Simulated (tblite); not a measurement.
# Run report: C$_{6}$H$_{11}$NOSi, geometry relaxation (part 1 of 2)

The run: geometry relaxation of C$_{6}$H$_{11}$NOSi. Method and program: GFN2-xTB geometry optimisation, gas phase (tblite 0.8.0).

It belongs to a series of runs on one base structure; here: H on Si replaced by CH2OCH3.

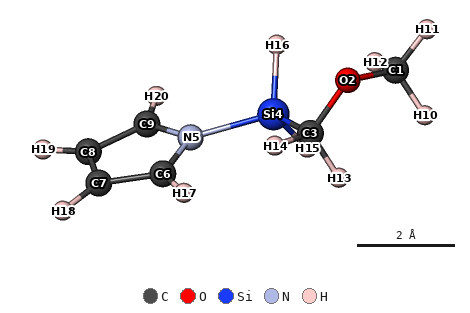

*The starting structure (ball-and-stick view, seen at a tilt; atoms are numbered from 1 in the order of the input).*

Bond lengths as drawn: C–C 1.38 to 1.40 Å, C–H 1.06 to 1.13 Å, C–N 1.34 to 1.35 Å, C–O 1.39 Å, C–Si 1.88 Å, H–Si 1.45 to 1.48 Å and N–Si 1.79 Å.

**Input**
```
{"job": {"kind": "relax", "xc": "GFN2-xTB", "basis": "xTB"}, "charge": 0, "multiplicity": 1}
C      3.352600     0.621000    -0.321700
O      2.670900     0.103300     0.770800
C      1.622000    -0.717800     0.373300
Si     0.482800     0.390800    -0.631700
N     -1.240400     0.091300    -0.238900
C     -1.645300    -0.957300     0.512900
C     -3.034400    -0.896100     0.616200
C     -3.462600     0.205800    -0.086200
C     -2.316200     0.797200    -0.619000
H      3.720200    -0.261200    -0.902300
H      4.203400     1.265200    -0.064600
H      2.672800     1.230500    -0.984000
H      1.932700    -1.524100    -0.321100
H      1.111900    -1.217300     1.205800
H      0.674100     0.154700    -2.053400
H      0.751700     1.829300    -0.389800
H     -1.044400    -1.721000     0.984300
H     -3.678800    -1.604600     1.166500
H     -4.503200     0.545000    -0.211700
H     -2.274900     1.676000    -1.218000
```

The first line tells a small driver script what to run in tblite; the rest is the geometry in Å.

Command:
```bash
OMP_NUM_THREADS=1 python <driver script> task.json out
```

**The program's output**
```
step      E/eV     max force
  0    -738.82023    2.235
  1    -739.08040    1.042
  2    -739.13904    0.682
  3    -739.21442    0.459
  4    -739.23912    0.397
  5    -739.27331    0.427
  6    -739.29235    0.367
  7    -739.31128    0.339
  8    -739.32449    0.232
  9    -739.33633    0.242
 10    -739.34667    0.265
 11    -739.35747    0.290
 12    -739.36824    0.243
 13    -739.37762    0.215
 14    -739.38418    0.200
 15    -739.38797    0.159
 16    -739.39052    0.125
 17    -739.39283    0.145
 18    -739.39532    0.137
 19    -739.39776    0.124
 20    -739.39995    0.125
 21    -739.40181    0.102
 22    -739.40338    0.107
 23    -739.40452    0.085
 24    -739.40523    0.069
 25    -739.40569    0.067
 26    -739.40615    0.060
 27    -739.40670    0.069
 28    -739.40727    0.065
 29    -739.40782    0.057
 30    -739.40846    0.089
 31    -739.40930    0.119
 32    -739.41025    0.109
 33    -739.41111    0.062
 34    -739.41175    0.064
 35    -739.41226    0.073
 36    -739.41278    0.072
 37    -739.41330    0.060
 38    -739.41378    0.049
 39    -739.41423    0.048
 40    -739.41463    0.054
 41    -739.41493    0.047
 42    -739.41514    0.036
 43    -739.41534    0.044
 44    -739.41561    0.050
 45    -739.41602    0.056
 46    -739.41652    0.057
 47    -739.41705    0.059
 48    -739.41762    0.063
 49    -739.41829    0.083
 50    -739.41918    0.097
 51    -739.42030    0.090
 52    -739.42148    0.097
 53    -739.42269    0.097
 54    -739.42411    0.117
 55    -739.42554    0.097
 56    -739.42655    0.077
 57    -739.42721    0.063
 58    -739.42775    0.054
 59    -739.42816    0.048
 60    -739.42851    0.050
 61    -739.42884    0.050
 62    -739.42929    0.062
 63    -739.42996    0.073
 64    -739.43063    0.057
 65    -739.43110    0.061
 66    -739.43167    0.053
 67    -739.43221    0.060
 68    -739.43274    0.049
 69    -739.43310    0.041
 70    -739.43336    0.035
 71    -739.43359    0.043
 72    -739.43383    0.046
 73    -739.43410    0.035
 74    -739.43444    0.039
 75    -739.43472    0.047
 76    -739.43515    0.045
 77    -739.43564    0.054
 78    -739.43618    0.059
 79    -739.43670    0.055
 80    -739.43719    0.052
 81    -739.43770    0.045
 82    -739.43826    0.054
 83    -739.43891    0.063
 84    -739.43948    0.062
 85    -739.43991    0.050
 86    -739.44022    0.043
 87    -739.44047    0.051
 88    -739.44071    0.035
 89    -739.44102    0.036
 90    -739.44122    0.031
 91    -739.44134    0.032
 92    -739.44146    0.024
 93    -739.44159    0.028
 94    -739.44169    0.021
 95    -739.44175    0.014
 96    -739.44179    0.011
 97    -739.44181    0.011
 98    -739.44184    0.011
 99    -739.44185    0.011
100    -739.44188    0.013
101    -739.44192    0.017
102    -739.44198    0.023
103    -739.44206    0.022
104    -739.44211    0.012
105    -739.44214    0.011
106    -739.44216    0.010
```

**Trajectory as extended XYZ (Å, eV, eV/Å), 24 of the 107 frames kept, from step=0 to step=106**
```
20
Properties=species:S:1:pos:R:3:forces:R:3 step=0 energy=-738.82023
C     3.3526    0.6210   -0.3217    0.1150  -0.2770  -1.1900
O     2.6709    0.1033    0.7708    0.8300   0.3590   1.0610
C     1.6220   -0.7178    0.3733   -1.0230  -0.6020  -0.7990
Si    0.4828    0.3908   -0.6317   -1.8560   0.8110  -0.0700
N    -1.2404    0.0913   -0.2389    2.1490  -0.0620  -0.1820
C    -1.6453   -0.9573    0.5129   -1.9920  -0.7040   0.7300
C    -3.0344   -0.8961    0.6162    0.6460  -1.6550   1.0660
C    -3.4626    0.2058   -0.0862   -0.1030   1.5230  -1.1220
C    -2.3162    0.7972   -0.6190   -1.8500  -0.1140   0.3330
H     3.7202   -0.2612   -0.9023    0.0330   0.6610  -0.0900
H     4.2034    1.2652   -0.0646   -0.3450  -0.3840   0.4440
H     2.6728    1.2305   -0.9840    0.7770  -0.5270   0.4060
H     1.9327   -1.5241   -0.3211    0.4450   0.0050   0.3650
H     1.1119   -1.2173    1.2058    0.5780   0.4210   0.1710
H     0.6741    0.1547   -2.0534   -0.1040  -0.1270  -0.3870
H     0.7517    1.8293   -0.3898   -0.3330  -0.2690   0.1590
H    -1.0444   -1.7210    0.9843    0.1910   0.4310  -0.3620
H    -3.6788   -1.6046    1.1665    0.6220   0.5600  -0.4440
H    -4.5032    0.5450   -0.2117    0.9050  -0.2100   0.0590
H    -2.2749    1.6760   -1.2180    0.3130   0.1590  -0.1490
20
Properties=species:S:1:pos:R:3:forces:R:3 step=5 energy=-739.27331
C     3.3743    0.5881   -0.3344    0.1660   0.0860  -0.2220
O     2.6782    0.0888    0.7636    0.0940   0.1450   0.0190
C     1.5821   -0.6948    0.3292    0.0360  -0.1480   0.0190
Si    0.3819    0.4268   -0.6633    0.4050  -0.1310   0.0390
N    -1.2523    0.0680   -0.2194    0.2070   0.0630  -0.0670
C    -1.7001   -0.9809    0.5404   -0.0660   0.0720  -0.0660
C    -3.0527   -0.9161    0.6316    0.1680  -0.1200   0.0550
C    -3.4582    0.2180   -0.1040   -0.2470   0.0110   0.0470
C    -2.3416    0.7967   -0.6099   -0.0300  -0.0350  -0.0040
H     3.7565   -0.2307   -0.9542    0.1740  -0.0510  -0.0010
H     4.1884    1.2207    0.0035    0.1340  -0.1130   0.2370
H     2.7301    1.1966   -0.9747    0.0430   0.0710  -0.0650
H     1.9820   -1.5201   -0.2833   -0.1460   0.0220  -0.0590
H     1.1754   -1.1557    1.2302   -0.0780   0.1880   0.0160
H     0.6410    0.1469   -2.0868   -0.2350   0.0370  -0.0590
H     0.6931    1.8293   -0.3579   -0.2830  -0.0260   0.0550
H    -1.0135   -1.6885    0.9511    0.0490  -0.0780   0.0330
H    -3.6698   -1.6034    1.1650   -0.2170  -0.0730   0.0720
H    -4.4640    0.5497   -0.2191   -0.2510   0.1210  -0.0710
H    -2.2359    1.6713   -1.2202    0.0780  -0.0400   0.0200
20
Properties=species:S:1:pos:R:3:forces:R:3 step=9 energy=-739.33633
C     3.4106    0.5858   -0.3534    0.0450   0.0180   0.1040
O     2.6931    0.0989    0.7402    0.0700  -0.0880  -0.0450
C     1.5917   -0.6910    0.3240    0.1010   0.0860   0.0300
Si    0.3963    0.4171   -0.6716   -0.2420  -0.0050  -0.0090
N    -1.2501    0.0654   -0.2193   -0.1200  -0.0900   0.0200
C    -1.7043   -0.9833    0.5397   -0.0700  -0.0540   0.0110
C    -3.0610   -0.9274    0.6386   -0.0180   0.0980  -0.0620
C    -3.4782    0.2150   -0.0986    0.0690   0.0010  -0.0090
C    -2.3505    0.7865   -0.6048    0.0550   0.0120  -0.0190
H     3.8073   -0.2292   -0.9750    0.0780   0.0240   0.1090
H     4.2130    1.1834    0.0681    0.1460   0.0280  -0.1300
H     2.7662    1.2022   -0.9891    0.1990   0.1180  -0.0620
H     1.9759   -1.5240   -0.2805   -0.0990  -0.1000   0.0140
H     1.1824   -1.0984    1.2470   -0.0830   0.0150  -0.0230
H     0.5816    0.1516   -2.1111   -0.1030   0.0430   0.0300
H     0.6163    1.8270   -0.3339   -0.0700  -0.0090  -0.0020
H    -1.0008   -1.6857    0.9416   -0.1100  -0.0460   0.0320
H    -3.6979   -1.6111    1.1732    0.0870   0.1000  -0.0780
H    -4.4873    0.5695   -0.2332    0.1710  -0.1090   0.0530
H    -2.2096    1.6585   -1.2148   -0.1040  -0.0400   0.0350
20
Properties=species:S:1:pos:R:3:forces:R:3 step=14 energy=-739.38418
C     3.4719    0.5916   -0.3533    0.0940  -0.0360  -0.0510
O     2.7282    0.0870    0.7161   -0.0140   0.0900  -0.0080
C     1.6023   -0.6707    0.3133   -0.0800   0.0220  -0.0560
Si    0.3658    0.4078   -0.6760    0.1290   0.1530   0.0060
N    -1.2652    0.0364   -0.2178    0.0320  -0.0080  -0.0060
C    -1.7243   -1.0038    0.5412   -0.0210  -0.0040  -0.0090
C    -3.0770   -0.9243    0.6361    0.0010  -0.0660   0.0230
C    -3.4780    0.2159   -0.0995    0.0110  -0.0490   0.0150
C    -2.3486    0.7759   -0.6044   -0.0610  -0.0630   0.0210
H     3.8841   -0.2223   -0.9631    0.0170  -0.0140  -0.0350
H     4.2886    1.1614    0.0864    0.0050   0.0200  -0.0380
H     2.8739    1.2414   -1.0109    0.0920  -0.0630   0.1360
H     1.9334   -1.5476   -0.2642   -0.0060   0.0270   0.0160
H     1.1697   -1.0338    1.2468    0.0130   0.0100  -0.0080
H     0.4890    0.1715   -2.1228    0.0260   0.0140  -0.0060
H     0.5194    1.8208   -0.3144    0.0750   0.0050  -0.0440
H    -1.0279   -1.7077    0.9481   -0.0640  -0.0920   0.0430
H    -3.7148   -1.5978    1.1663   -0.1190  -0.0750   0.0700
H    -4.4798    0.5622   -0.2317   -0.1410   0.0590  -0.0040
H    -2.2159    1.6469   -1.2088    0.0120   0.0710  -0.0640
20
Properties=species:S:1:pos:R:3:forces:R:3 step=18 energy=-739.39532
C     3.5006    0.5848   -0.3543   -0.0190  -0.0020   0.0260
O     2.7339    0.0950    0.7077    0.0220  -0.0310   0.0190
C     1.5995   -0.6586    0.3055    0.0520   0.0370   0.0260
Si    0.3662    0.4236   -0.6788   -0.0880  -0.0640   0.0050
N    -1.2670    0.0282   -0.2185   -0.0450  -0.0100   0.0110
C    -1.7318   -1.0128    0.5419   -0.0600  -0.0030   0.0040
C    -3.0866   -0.9339    0.6391   -0.0170   0.0280  -0.0270
C    -3.4857    0.2097   -0.0981   -0.0100   0.0050  -0.0110
C    -2.3541    0.7687   -0.6054   -0.0350  -0.0360   0.0220
H     3.9085   -0.2268   -0.9675    0.0180  -0.0460   0.0000
H     4.3131    1.1589    0.0851    0.0590  -0.0510   0.0400
H     2.9139    1.2451   -1.0001   -0.0320   0.0310  -0.0850
H     1.9217   -1.5473   -0.2582    0.0130   0.0670  -0.0250
H     1.1685   -1.0140    1.2436    0.0020   0.0440  -0.0160
H     0.4726    0.1807   -2.1261    0.0510   0.0340  -0.0040
H     0.5130    1.8301   -0.3164    0.0860   0.1060  -0.0160
H    -1.0488   -1.7283    0.9559   -0.0360  -0.0080  -0.0130
H    -3.7341   -1.6033    1.1730    0.0280   0.0200  -0.0230
H    -4.4903    0.5655   -0.2295    0.0380  -0.0220   0.0190
H    -2.2185    1.6453   -1.2115   -0.0260  -0.0980   0.0490
20
Properties=species:S:1:pos:R:3:forces:R:3 step=23 energy=-739.40452
C     3.5257    0.5799   -0.3557    0.0100  -0.0050  -0.0150
O     2.7485    0.0993    0.7039    0.0020   0.0500  -0.0110
C     1.6033   -0.6348    0.3021   -0.0020   0.0130   0.0100
Si    0.3534    0.4370   -0.6758    0.0170   0.0450   0.0110
N    -1.2775    0.0151   -0.2152   -0.0010   0.0010   0.0000
C    -1.7499   -1.0249    0.5443    0.0190  -0.0080   0.0040
C    -3.1036   -0.9408    0.6387   -0.0010  -0.0120   0.0150
C    -3.4999    0.2021   -0.0970    0.0040  -0.0070   0.0160
C    -2.3658    0.7532   -0.6016    0.0050   0.0220  -0.0080
H     3.9301   -0.2394   -0.9658   -0.0380   0.0070   0.0240
H     4.3485    1.1367    0.0924   -0.0190  -0.0440  -0.0100
H     2.9490    1.2488   -1.0079    0.0470  -0.0360   0.0040
H     1.9163   -1.5245   -0.2625    0.0020   0.0150  -0.0410
H     1.1683   -0.9840    1.2392    0.0040  -0.0010   0.0340
H     0.4746    0.2014   -2.1261    0.0060   0.0280   0.0440
H     0.5331    1.8541   -0.3295   -0.0270  -0.0770  -0.0250
H    -1.0802   -1.7510    0.9594    0.0290  -0.0020  -0.0070
H    -3.7495   -1.6070    1.1748   -0.0220  -0.0280   0.0030
H    -4.5004    0.5649   -0.2231   -0.0270  -0.0070  -0.0080
H    -2.2290    1.6246   -1.2072   -0.0070   0.0460  -0.0410
20
Properties=species:S:1:pos:R:3:forces:R:3 step=28 energy=-739.40727
C     3.5349    0.5746   -0.3571   -0.0010  -0.0050  -0.0010
O     2.7485    0.1131    0.7026   -0.0260  -0.0070   0.0020
C     1.6044   -0.6246    0.3048   -0.0310   0.0000  -0.0040
Si    0.3479    0.4403   -0.6699    0.0080  -0.0120   0.0100
N    -1.2830    0.0133   -0.2146    0.0110   0.0090  -0.0010
C    -1.7533   -1.0288    0.5452   -0.0020   0.0180  -0.0100
C    -3.1078   -0.9449    0.6415    0.0090   0.0020  -0.0110
C    -3.5035    0.1997   -0.0938   -0.0100  -0.0010  -0.0090
C    -2.3709    0.7536   -0.6012   -0.0050  -0.0180   0.0110
H     3.9292   -0.2505   -0.9626   -0.0130  -0.0560   0.0140
H     4.3614    1.1187    0.0949    0.0380   0.0060  -0.0120
H     2.9725    1.2456   -1.0160    0.0020   0.0240  -0.0210
H     1.9144   -1.5090   -0.2721    0.0100   0.0220   0.0420
H     1.1736   -0.9732    1.2451    0.0250  -0.0290  -0.0110
H     0.4760    0.2164   -2.1176    0.0020  -0.0070  -0.0260
H     0.5289    1.8525   -0.3359   -0.0200   0.0550   0.0290
H    -1.0804   -1.7561    0.9562    0.0000   0.0280  -0.0170
H    -3.7571   -1.6138    1.1732    0.0240   0.0110  -0.0160
H    -4.5055    0.5597   -0.2227   -0.0050  -0.0120   0.0050
H    -2.2354    1.6241   -1.2129   -0.0160  -0.0300   0.0270
20
Properties=species:S:1:pos:R:3:forces:R:3 step=32 energy=-739.41025
C     3.5448    0.5644   -0.3593   -0.0070   0.0100  -0.0140
O     2.7395    0.1365    0.7024    0.0480   0.0090  -0.0120
C     1.5998   -0.6122    0.3103    0.0290   0.0220   0.0000
Si    0.3414    0.4476   -0.6622    0.0150   0.0990  -0.0430
N    -1.2889    0.0164   -0.2149    0.0060   0.0050  -0.0050
C    -1.7548   -1.0277    0.5429    0.0170  -0.0070   0.0000
C    -3.1086   -0.9489    0.6407   -0.0080  -0.0110  -0.0120
C    -3.5094    0.1946   -0.0917   -0.0130  -0.0160  -0.0150
C    -2.3796    0.7516   -0.5991    0.0010   0.0070  -0.0140
H     3.9179   -0.2832   -0.9520   -0.0280   0.0360   0.0550
H     4.3844    1.0967    0.0884   -0.0200  -0.0640  -0.0260
H     3.0048    1.2458   -1.0292    0.0080  -0.0350  -0.0020
H     1.9164   -1.4872   -0.2735    0.0310  -0.0340   0.0140
H     1.1868   -0.9749    1.2524   -0.0260  -0.0030  -0.0020
H     0.4807    0.2325   -2.1129   -0.0100  -0.0150   0.0140
H     0.5160    1.8658   -0.3336   -0.0170  -0.0160   0.0270
H    -1.0772   -1.7526    0.9470    0.0150  -0.0090   0.0170
H    -3.7577   -1.6205    1.1659    0.0040  -0.0310   0.0280
H    -4.5124    0.5478   -0.2207   -0.0420   0.0120   0.0000
H    -2.2492    1.6184   -1.2136   -0.0020   0.0400  -0.0070
20
Properties=species:S:1:pos:R:3:forces:R:3 step=37 energy=-739.41330
C     3.5572    0.5528   -0.3625    0.0150  -0.0170   0.0040
O     2.7390    0.1631    0.7020   -0.0230  -0.0090   0.0010
C     1.6022   -0.5925    0.3134   -0.0260  -0.0020  -0.0130
Si    0.3351    0.4683   -0.6588    0.0080  -0.0350   0.0330
N    -1.2960    0.0208   -0.2173    0.0080   0.0030  -0.0060
C    -1.7557   -1.0285    0.5392   -0.0010   0.0140  -0.0180
C    -3.1112   -0.9584    0.6364    0.0140  -0.0030  -0.0090
C    -3.5195    0.1848   -0.0945    0.0070  -0.0050  -0.0030
C    -2.3920    0.7506   -0.6008    0.0020  -0.0110   0.0020
H     3.9059   -0.3155   -0.9340   -0.0030  -0.0350  -0.0340
H     4.4138    1.0565    0.0797    0.0280   0.0270   0.0060
H     3.0451    1.2388   -1.0481   -0.0240  -0.0150   0.0080
H     1.9249   -1.4687   -0.2689    0.0060   0.0260   0.0100
H     1.1939   -0.9648    1.2550   -0.0310   0.0490  -0.0160
H     0.4777    0.2478   -2.1079   -0.0050   0.0050   0.0060
H     0.4932    1.8843   -0.3195    0.0070  -0.0020   0.0180
H    -1.0723   -1.7510    0.9416   -0.0200   0.0280  -0.0020
H    -3.7556   -1.6350    1.1644    0.0340   0.0070  -0.0110
H    -4.5258    0.5360   -0.2185    0.0200  -0.0180  -0.0020
H    -2.2650    1.6209   -1.2138   -0.0170  -0.0070   0.0250
20
Properties=species:S:1:pos:R:3:forces:R:3 step=41 energy=-739.41493
C     3.5620    0.5437   -0.3630    0.0010  -0.0090  -0.0130
O     2.7363    0.1739    0.7038    0.0230  -0.0060  -0.0130
C     1.6016   -0.5836    0.3132   -0.0020   0.0130   0.0170
Si    0.3340    0.4750   -0.6535   -0.0040   0.0320  -0.0340
N    -1.2977    0.0257   -0.2206    0.0050   0.0000   0.0030
C    -1.7535   -1.0258    0.5335    0.0120  -0.0040   0.0060
C    -3.1082   -0.9633    0.6310    0.0020   0.0050   0.0020
C    -3.5215    0.1784   -0.0979   -0.0010   0.0020   0.0040
C    -2.3971    0.7506   -0.6030    0.0060   0.0010   0.0080
H     3.8953   -0.3350   -0.9307    0.0050   0.0000   0.0090
H     4.4273    1.0418    0.0726   -0.0250  -0.0060  -0.0140
H     3.0534    1.2280   -1.0538    0.0060  -0.0060   0.0140
H     1.9324   -1.4583   -0.2649   -0.0260  -0.0030   0.0010
H     1.1860   -0.9505    1.2522   -0.0160   0.0070   0.0290
H     0.4772    0.2539   -2.1022   -0.0010   0.0170  -0.0040
H     0.4869    1.8908   -0.3063    0.0130  -0.0230   0.0060
H    -1.0707   -1.7441    0.9410    0.0260  -0.0010  -0.0010
H    -3.7444   -1.6428    1.1632   -0.0040  -0.0100  -0.0090
H    -4.5283    0.5263   -0.2185   -0.0150  -0.0070  -0.0140
H    -2.2763    1.6260   -1.2091   -0.0040  -0.0010   0.0040
20
Properties=species:S:1:pos:R:3:forces:R:3 step=46 energy=-739.41652
C     3.5732    0.5261   -0.3687   -0.0080   0.0100   0.0100
O     2.7412    0.1848    0.7016   -0.0330  -0.0170   0.0190
C     1.5970   -0.5630    0.3198   -0.0220  -0.0140  -0.0130
Si    0.3288    0.4909   -0.6557    0.0160  -0.0170   0.0440
N    -1.3006    0.0303   -0.2221    0.0010   0.0160   0.0080
C    -1.7490   -1.0259    0.5306   -0.0010   0.0140  -0.0040
C    -3.1048   -0.9710    0.6276    0.0090  -0.0220   0.0030
C    -3.5267    0.1697   -0.0987    0.0100  -0.0190  -0.0010
C    -2.4049    0.7499   -0.6010   -0.0070   0.0000  -0.0030
H     3.8921   -0.3649   -0.9243    0.0000   0.0000  -0.0130
H     4.4443    1.0151    0.0616    0.0360   0.0050   0.0130
H     3.0789    1.2154   -1.0627   -0.0250  -0.0070  -0.0430
H     1.9214   -1.4419   -0.2562   -0.0430  -0.0230   0.0290
H     1.1760   -0.9202    1.2617    0.0250   0.0160  -0.0100
H     0.4719    0.2765   -2.1039    0.0040   0.0180  -0.0150
H     0.4804    1.8981   -0.2868    0.0120   0.0440  -0.0080
H    -1.0582   -1.7384    0.9373   -0.0140   0.0130  -0.0140
H    -3.7370   -1.6582    1.1553    0.0000  -0.0030  -0.0050
H    -4.5372    0.5084   -0.2253    0.0290  -0.0160   0.0080
H    -2.2920    1.6290   -1.2030    0.0100   0.0010  -0.0050
20
Properties=species:S:1:pos:R:3:forces:R:3 step=51 energy=-739.42030
C     3.5665    0.5018   -0.3764    0.0000  -0.0190  -0.0290
O     2.7389    0.1803    0.7056    0.0320   0.0180  -0.0770
C     1.5772   -0.5450    0.3338    0.0220  -0.0160   0.0190
Si    0.3340    0.5209   -0.6535   -0.0220   0.0410   0.0010
N    -1.2947    0.0553   -0.2203    0.0020  -0.0060   0.0110
C    -1.7270   -1.0135    0.5244    0.0060  -0.0150   0.0060
C    -3.0834   -0.9883    0.6182    0.0010   0.0210  -0.0350
C    -3.5218    0.1483   -0.1039   -0.0040   0.0160  -0.0290
C    -2.4111    0.7553   -0.5988    0.0160   0.0010  -0.0030
H     3.8725   -0.4024   -0.9204    0.0020   0.0220   0.0050
H     4.4508    0.9912    0.0327   -0.0720  -0.0210   0.0020
H     3.0659    1.1775   -1.0832    0.0290  -0.0200   0.0350
H     1.8722   -1.4446   -0.2235    0.0120  -0.0370   0.0050
H     1.1514   -0.8720    1.2825   -0.0160  -0.0020   0.0370
H     0.4799    0.3205   -2.1086   -0.0080   0.0280   0.0850
H     0.5063    1.9201   -0.2565   -0.0220   0.0210  -0.0440
H    -1.0256   -1.7150    0.9282    0.0220  -0.0240   0.0070
H    -3.7090   -1.6887    1.1368    0.0310  -0.0030  -0.0040
H    -4.5364    0.4662   -0.2385   -0.0320   0.0060   0.0170
H    -2.3118    1.6428   -1.1913    0.0010  -0.0110  -0.0080
```

The GFN2-xTB geometry optimisation behind this (20 atoms in its input) took 0.91 s of wall time on one thread of Arm Neoverse V1, with a peak memory of 0.18 GiB. The host was shared with other jobs, which can slow a run.
